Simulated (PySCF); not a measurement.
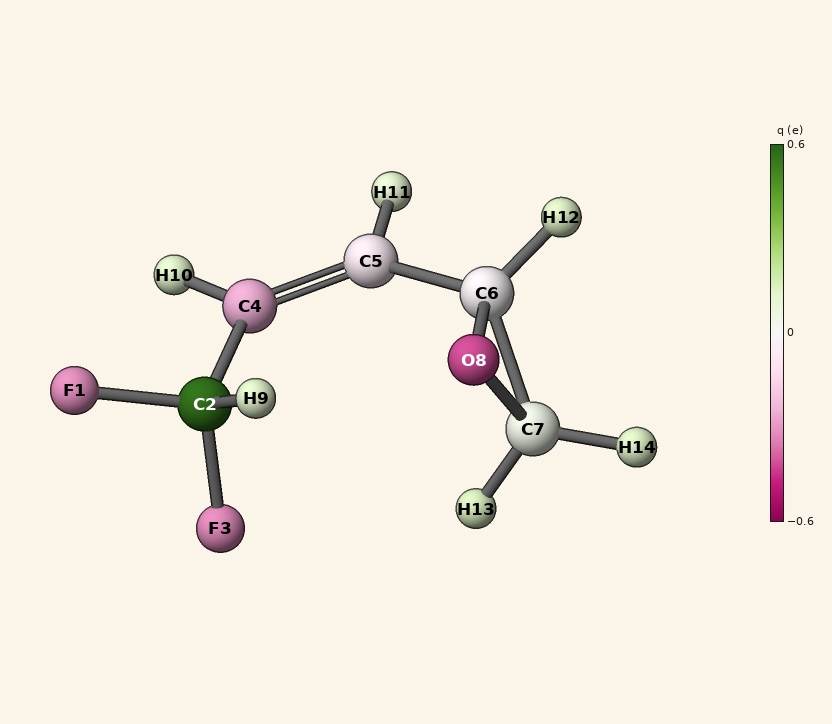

Atoms are coloured by their Mulliken charges. Computed geometry: GFN2-xTB optimisation. No frequency run is at hand to confirm it as a minimum. Method: PBE0/pcSseg-1, gas phase (PySCF 2.14.0).

Give the Mulliken charges atom by atom.

```json
{"atom": "F1", "value (e)": "−0.31"}
{"atom": "C2", "value (e)": "0.56"}
{"atom": "F3", "value (e)": "−0.32"}
{"atom": "C4", "value (e)": "−0.25"}
{"atom": "C5", "value (e)": "−0.06"}
{"atom": "C6", "value (e)": "−0.02"}
{"atom": "C7", "value (e)": "0.04"}
{"atom": "O8", "value (e)": "−0.41"}
{"atom": "H9", "value (e)": "0.12"}
{"atom": "H10", "value (e)": "0.13"}
{"atom": "H11", "value (e)": "0.11"}
{"atom": "H12", "value (e)": "0.13"}
{"atom": "H13", "value (e)": "0.14"}
{"atom": "H14", "value (e)": "0.13"}
```

Mulliken values depend strongly on the basis set and can even reverse the polarity of a bond.

Timing: the PBE0/pcSseg-1 NMR shielding run behind this (14 atoms in its input) took 16 s of wall time on one thread (processor not recorded).
